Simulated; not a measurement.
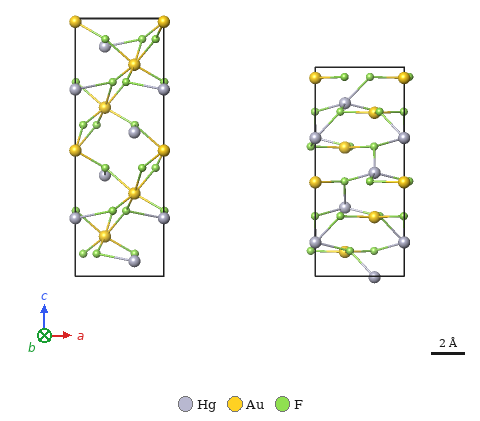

Two geometries of solid HgAuF3 (built on the NaNbO3-161 type type), drawn at one scale. One is the start of a relaxation, the other its converged end. Style: ball-and-stick. Shown: the conventional cell (3 times the calculation's cell), along the b axis. Lengths and directions refer to the drawn axes.

Method: DFT, PBEsol, plane waves, PAW. Settings: plane-wave cutoff 420 eV; k-point mesh 4 × 4 × 4; occupations fermi dirac; smearing width 0.03 eV; no spin polarisation; cell and atoms relaxed; force threshold 0.01 eV/Å; at most 120 steps.

### Which of the two is the end point?

The right one is the relaxed one. The largest moves relative to the cell, 1.01 Å, are those of F atoms. Largest moves by element: F 1.01 Å, Hg 0.81 Å, Au 0.49 Å. The volume changes by −18.4 %, with a = b 6.252 → 6.272 Å (+0.3 %), c 15.762 → 12.775 Å (−19.0 %). Among the contacts that change: Au–F 2.421 → 3.180 Å, F–Hg 2.846 → 2.360 Å, F–Hg 2.689 → 2.376 Å, Au–F 2.166 → 2.262 Å. Bond angles that change, for instance: F–Au–F 98.2° → 119.9°. The space group stays R3c (No. 161). Over 20 accepted moves (23 points after the start) the energy falls by 225 meV per atom. The largest force component goes from 1.6 to 0.004 eV/Å. Pressure: −4.84 GPa at the start and −0.04 GPa at the end. The line search rejected the trial step at point 14 of the run. At 2 points the geometry stayed and the basis and grid were re-selected for the new cell (energy shift of 2.7 meV per atom at most each time).

The PBEsol relaxation behind this (10 atoms in its input) needed 1.7 min of wall time on 4 threads of Arm Neoverse V1, with a peak memory of 0.66 GiB. Command: `dft run input.yaml --threads 4 --pin off --max-ram 4608MiB --backend cpu --events-out ev --progress --plain --runs-dir out`. The host was shared, so the time is rough. The program was a development build.
